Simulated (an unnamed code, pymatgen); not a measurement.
## Simulating diffraction from Ca2MgSn2

Wanted: positions, intensities and indices of the lines of Ca2MgSn2. The structure is made up (other elements in a known structure type) and was relaxed with DFT (PBEsol) in that symmetry; it need not be stable.

Library: pymatgen 2026.9.24; kinematic powder X-ray diffraction, neutral independent atoms without anomalous dispersion, Lorentz-polarisation factor of an unpolarised beam without monochromator. For the neutron runs: kinematic powder neutron diffraction, constant wavelength, bound coherent scattering lengths of natural elements, Lorentz factor 1/(sin² θ cos θ), nuclear scattering alone.

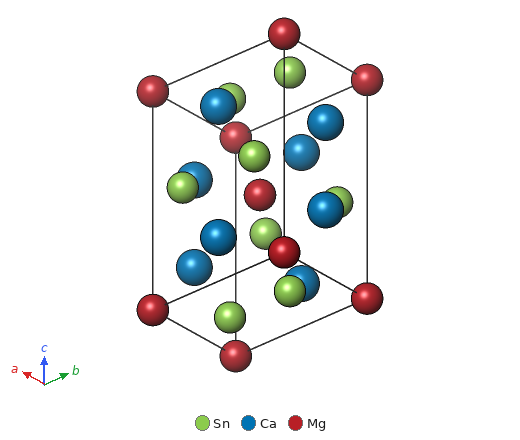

The cell (tin green, calcium blue, magnesium red).

## Run 1: Co Kα (mean) X-rays, λ = 1.79026 Å

File sample.cif:

```cif
data_sample
_cell_length_a 4.62682
_cell_length_b 6.50519
_cell_length_c 9.31071
_cell_angle_alpha 90.0000
_cell_angle_beta 90.0000
_cell_angle_gamma 90.0000
_space_group_name_H-M_alt 'Immm'
_space_group_IT_number 71
loop_
_space_group_symop_operation_xyz
  'x,y,z'
  '-x,-y,-z'
  '-x,-y,z'
  'x,y,-z'
  'x,-y,-z'
  '-x,y,z'
  '-x,y,-z'
  'x,-y,z'
  'x+1/2,y+1/2,z+1/2'
  '-x+1/2,-y+1/2,-z+1/2'
  '-x+1/2,-y+1/2,z+1/2'
  'x+1/2,y+1/2,-z+1/2'
  'x+1/2,-y+1/2,-z+1/2'
  '-x+1/2,y+1/2,z+1/2'
  '-x+1/2,y+1/2,-z+1/2'
  'x+1/2,-y+1/2,z+1/2'
loop_
_atom_site_label
_atom_site_type_symbol
_atom_site_fract_x
_atom_site_fract_y
_atom_site_fract_z
_atom_site_occupancy
  Sn1 Sn 0.500000 0.27216 0.000000 1
  Ca1 Ca 0.000000 0.500000 0.79999 1
  Mg1 Mg 0.000000 0.000000 0.000000 1
```

run.py:

```python
from pymatgen.analysis.diffraction.xrd import ATOMIC_SCATTERING_PARAMS, XRDCalculator
from pymatgen.core import Structure

# the library's third Sn coefficient (2.118) makes f(Sn) 14 % too large; refitted to Waasmaier-Kirfel values
ATOMIC_SCATTERING_PARAMS["Sn"][2][0] = 2.78
s = Structure.from_file("sample.cif")
print(s.composition.formula, "|", len(s), "sites | density %.3f g/cm^3" % s.density)
calc = XRDCalculator(wavelength="CoKa")
pat = calc.get_pattern(s, two_theta_range=(10, 70))
print("two_theta,d_spacing,intensity,reflections")
for tt, d, i, hkls in zip(pat.x, pat.d_hkls, pat.y, pat.hkls):
    if i < 1:
        continue
    print(f"{tt:.3f},{d:.4f},{i:.2f}," + " ".join("(" + " ".join(map(str, h["hkl"])) + ")x%d" % h["multiplicity"] for h in hkls))
```

```console
$ python run.py
```

```text
Ca4 Mg2 Sn4 | 10 sites | density 4.052 g/cm^3
two_theta,d_spacing,intensity,reflections
19.327,5.3326,4.73,(0 1 1)x4
22.172,4.6554,56.57,(0 0 2)x2
24.953,4.1434,77.74,(1 0 1)x4
27.467,3.7704,1.41,(1 1 0)x4
31.948,3.2526,8.36,(0 2 0)x2
35.577,2.9300,30.60,(1 1 2)x8
37.273,2.8011,3.14,(0 1 3)x4
39.233,2.6663,52.71,(0 2 2)x4
40.644,2.5774,51.02,(1 0 3)x4
40.959,2.5585,100.00,(1 2 1)x8
45.233,2.3277,20.11,(0 0 4)x2
45.527,2.3134,28.39,(2 0 0)x2
50.156,2.1119,3.32,(0 3 1)x4
51.198,2.0717,12.97,(2 0 2)x4
52.606,2.0201,21.81,(1 2 3)x8
54.245,1.9635,6.58,(1 3 0)x4
56.444,1.8929,7.93,(0 2 4)x4
56.695,1.8852,3.66,(2 2 0)x4
60.001,1.7902,1.63,(0 1 5)x4
60.243,1.7837,1.38,(2 1 3)x8
60.475,1.7775,7.16,(0 3 3)x4
61.631,1.7474,27.75,(2 2 2)x8
62.419,1.7275,3.21,(1 0 5)x4
66.122,1.6408,12.96,(2 0 4)x4
66.790,1.6263,7.17,(0 4 0)x2
```

Time and hardware: 1.4 s on 4 threads of AMD EPYC 7B13 (Zen 3), with other jobs on the host, peak memory 0.16 GiB.

25 lines are printed; the strongest is 121 at 40.96° (d = 2.558 Å).

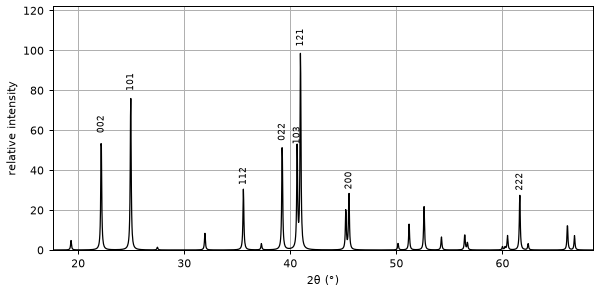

## Run 2: neutrons of λ = 2.52 Å

File run.py:

```python
from pymatgen.analysis.diffraction.neutron import NDCalculator
from pymatgen.core import Structure

s = Structure.from_file("sample.cif")
print(s.composition.formula, "|", len(s), "sites | density %.3f g/cm^3" % s.density)
calc = NDCalculator(wavelength=2.52, debye_waller_factors={"Sn": 0.97, "Ca": 1.01, "Mg": 1.6})
pat = calc.get_pattern(s, two_theta_range=(10, 90))
print("two_theta,d_spacing,intensity,reflections")
for tt, d, i, hkls in zip(pat.x, pat.d_hkls, pat.y, pat.hkls):
    if i < 1:
        continue
    print(f"{tt:.3f},{d:.4f},{i:.2f}," + " ".join("(" + " ".join(map(str, h["hkl"])) + ")x%d" % h["multiplicity"] for h in hkls))
```

```console
$ python run.py
```

```text
Ca4 Mg2 Sn4 | 10 sites | density 4.052 g/cm^3
two_theta,d_spacing,intensity,reflections
31.407,4.6554,20.20,(0 0 2)x2
35.408,4.1434,5.52,(1 0 1)x4
39.046,3.7704,1.42,(1 1 0)x4
50.940,2.9300,67.79,(1 1 2)x8
53.464,2.8011,18.11,(0 1 3)x4
56.402,2.6663,27.29,(0 2 2)x4
58.531,2.5774,27.40,(1 0 3)x4
59.008,2.5585,100.00,(1 2 1)x8
65.546,2.3277,22.06,(0 0 4)x2
66.002,2.3134,37.73,(2 0 0)x2
73.257,2.1119,4.75,(0 3 1)x4
74.918,2.0717,8.62,(2 0 2)x4
77.179,2.0201,14.98,(1 2 3)x8
79.012,1.9806,2.53,(1 1 4)x8
79.841,1.9635,6.73,(1 3 0)x4
83.464,1.8929,1.14,(0 2 4)x4
88.288,1.8091,8.15,(1 3 2)x8
89.468,1.7902,2.45,(0 1 5)x4
89.884,1.7837,16.42,(2 1 3)x8
```

It took 1.3 s on 4 threads of AMD EPYC 7B13 (Zen 3), on a shared host, peak memory 0.16 GiB.

19 lines are printed; the strongest is 121 at 59.01° (d = 2.558 Å).

**Reading.** The cell of run 1 is orthorhombic, Immm. All indices obey h+k+l=2n, so the lattice is body-centred (I). The space group sets no further condition on zones or rows. Absences alone leave I222, I2_12_12_1, I2mm, Im2m, Imm2 and Immm; intensities must choose among them.

[Logs are printed without paths, hosts, clocks, repeated set-up lines and the standing remarks that a program may print on its own settings, such as how far it seeks lower states.]

[A formula made up here can match a known compound.]
